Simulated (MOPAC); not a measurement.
# PM7- run of Si2H4O2F2 (SMILES O[Si](O)(F)[SiH2]F)

What is the vertical ionisation energy of Si2H4O2F2 at PM7-? 

The calculation is run with MOPAC 23.2.5.

1 further run of the same task is left out (it didn't finish).

## 1. The system as given

The species is Si2H4O2F2 (10 atoms), meant as a singlet with charge 0. SMILES: `O[Si](O)(F)[SiH2]F`. Geometry: optimised at PM7-. This is one conformer, not always the lowest.

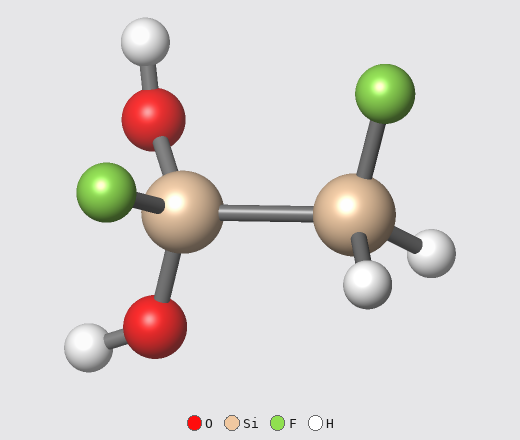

Viewed from a chosen angle; oxygen red, silicon light orange, fluorine green, hydrogen white.

## 2. The harmonic vibrations at PM7-

Contents of run.mop:

```
FORCE THERMO PM7- AUX(PRECISION=9) THREADS=1


O -1.613138 1 -1.109669 1 -0.526797 1
Si -0.217031 1 -0.674089 1 0.054245 1
O -0.171411 1 -0.989581 1 1.601893 1
F 0.904353 1 -1.562343 1 -0.606704 1
Si 0.166026 1 1.438477 1 -0.526896 1
F 1.442103 1 1.912725 1 0.271042 1
H -2.077107 1 -1.948124 1 -0.371510 1
H 0.553772 1 -1.032353 1 2.228102 1
H -0.956401 1 2.326587 1 -0.187746 1
H 0.426437 1 1.580661 1 -1.967582 1
```

On the command line:

```
$ mopac run.mop
```

run.out (excerpt; [...] marks lines left out):

```text
MOPAC v23.2.5
PM7- CALCULATION RESULTS
[...]
           Empirical Formula: H4 O2 Si2 F2  =    10 atoms
      MOLECULAR POINT GROUP   :   C1
[...]
 DIPOLE           X         Y         Z       TOTAL
 POINT-CHG.    -1.946    -0.415    -1.539     2.516
 HYBRID         0.685     1.406     1.510     2.174
 SUM           -1.261     0.991    -0.028     1.604
          GRADIENT NORM =   0.00885
[...]
          ZERO POINT ENERGY      29.271 KCAL/MOL
[...]
 FREQUENCY            26.90         Si 5 -- F  6         +29.8% (997.6%)      0.0%
[...]
 FREQUENCY           117.05         O  1 -- Si 2         +41.8% (230.6%)      0.6%
[...]
 FREQUENCY          2278.67         Si 5 -- H 10         +51.3% ( 72.3%)     98.7%
[...]
 FREQUENCY          2291.85         Si 5 -- H  9         +51.4% ( 71.3%)     98.2%
[...]
 FREQUENCY          2715.37         O  3 -- H  8         +66.7% ( 81.9%)     98.6%
[...]
 FREQUENCY          2726.09         O  1 -- H  7         +66.8% ( 81.7%)     98.2%
[...]
   TEMP. (K)   PARTITION FUNCTION   H.O.F.    ENTHALPY  HEAT CAPACITY ENTROPY
                                   KCAL/MOL   CAL/MOLE    CAL/K/MOL  CAL/K/MOL
 298.00  VIB.     0.4373D+03                  3867.8941    24.1100    25.0629
         ROT.     0.3085D+06                   888.2803     2.9808    28.0982
         INT.     0.1349D+09                  4756.1744    27.0908    53.1611
         TRA.     0.1436D+28                  1480.4672     4.9680    40.5024
         TOT.                     -344.988    6236.6416    32.0588    93.6635
 200.00  VIB.     0.4893D+02                  1801.4296    17.7794    16.7382
         ROT.     0.1696D+06                   596.1613     2.9808    26.9096
[...]
           FORCE CONSTANT IN CARTESIAN COORDINATES (Millidynes/A)
    ATOM   CHEMICAL       X               Y               Z
   NUMBER   SYMBOL  FORCE CONSTANT  FORCE CONSTANT  FORCE CONSTANT
      1       O        5.942352        1.556349        1.574423
      2      Si        6.833653        6.039580        5.680802
      3       O        3.892549        4.611113        0.461952
      4       F        0.856619        1.236807        4.055688
      5      Si        6.281539        4.314703        4.046016
      6       F        5.476764        0.435640        0.356401
      7       H        2.319969        1.114564        1.243255
      8       H        3.084928        1.392160        0.149879
      9       H        0.819596        0.398561        2.355738
     10       H        0.409271        2.839188        0.323801
[...]
 * JOB ENDED NORMALLY *
[...]
```

Wall time 0.4 s (1 thread of Intel Xeon Platinum 8375C at 2.90GHz (Ice Lake), shared host).

## 3. The doublet cation: a single-point energy at PM7-

Contents of job.mop:

```
DISP 1SCF CHARGE=1 PM7- AUX(PRECISION=9) THREADS=1
F2H4O2Si2

O     -1.613138 +1    -1.109669 +1    -0.526797 +1
Si    -0.217031 +1    -0.674089 +1     0.054245 +1
O     -0.171411 +1    -0.989581 +1     1.601893 +1
F      0.904353 +1    -1.562343 +1    -0.606704 +1
Si     0.166026 +1     1.438477 +1    -0.526896 +1
F      1.442103 +1     1.912725 +1     0.271042 +1
H     -2.077107 +1    -1.948124 +1    -0.371510 +1
H      0.553772 +1    -1.032353 +1     2.228102 +1
H     -0.956401 +1     2.326587 +1    -0.187746 +1
H      0.426437 +1     1.580661 +1    -1.967582 +1
```

On the command line:

```
$ mopac job.mop
```

job.out (excerpt; [...] marks lines left out):

```text
MOPAC v23.2.5
PM7- CALCULATION RESULTS
[...]
           Empirical Formula: H4 O2 Si2 F2  =    10 atoms
      MOLECULAR POINT GROUP   :   C1
[...]
     SCF FIELD WAS ACHIEVED
[...]
                              SUM =        -87.73880 KCAL/MOL = FINAL HEAT OF FORMATION
          TOTAL ENERGY            =      -1774.56834 EV
          ELECTRONIC ENERGY       =      -4871.60534 EV
          CORE-CORE REPULSION     =       3097.03700 EV
          COSMO AREA              =        136.29 SQUARE ANGSTROMS
          COSMO VOLUME            =        129.93 CUBIC ANGSTROMS
          IONIZATION POTENTIAL    =         17.433065 EV
          ALPHA SOMO LUMO (EV)    =        -17.433 -6.040
          BETA  SOMO LUMO (EV)    =        -18.119-10.804
          NO. OF ALPHA ELECTRONS  =         19
          NO. OF BETA  ELECTRONS  =         18
          MOLECULAR WEIGHT        =        130.1982         POINT GROUP:  C1
[...]
              NET ATOMIC CHARGES AND DIPOLE CONTRIBUTIONS
  ATOM NO.   TYPE          CHARGE      No. of ELECS.   s-Pop       p-Pop       d-Pop
    1          O          -0.547389        6.5474     1.68097     4.86642
    2         Si           0.742558        3.2574     0.72869     2.13594     0.39281
    3          O          -0.427148        6.4271     1.69149     4.73565
    4          F          -0.181308        7.1813     1.92581     5.25550
    5         Si           0.471660        3.5283     0.96445     2.38956     0.17433
    6          F          -0.261764        7.2618     1.92453     5.33723
    7          H           0.445416        0.5546     0.55458
    8          H           0.418914        0.5811     0.58109
    9          H           0.166331        0.8337     0.83367
   10          H           0.172732        0.8273     0.82727
 DIPOLE           X         Y         Z       TOTAL
 POINT-CHG.    -2.608     1.850    -0.707     3.275
 HYBRID         0.645    -0.963     0.863     1.445
 SUM           -1.963     0.888     0.156     2.160
[...]
                    (S**2)  =    0.758117
[...]
 * JOB ENDED NORMALLY *
[...]
```

It took 0.04 s on 1 thread of Intel Xeon Platinum 8375C at 2.90GHz (Ice Lake), shared host.

## 4. Results

Level: PM7-.

```
                                          quantity            value
                    run 2, PM7-: heat of formation  -345.0 kcal/mol
           run 2, PM7-: lowest harmonic wavenumber          27 cm⁻¹
          run 2, PM7-: highest harmonic wavenumber        2726 cm⁻¹
                    run 2, PM7-: zero-point energy     122.5 kJ/mol
                      doublet cation: total energy     -65.21418 Eh
        doublet cation: HOMO energy (over α and β)        -17.43 eV
                 doublet cation: heat of formation   -87.7 kcal/mol
                              doublet cation: ⟨S²⟩            0.758
vertical ionisation energy (to the doublet cation)        11.155 eV
```

**Reading.** The vertical ionisation energy comes to 11.16 eV (257 kcal/mol). All 24 modes (run 2, PM7-) are real, though the softest (27 cm⁻¹) is within numerical noise.
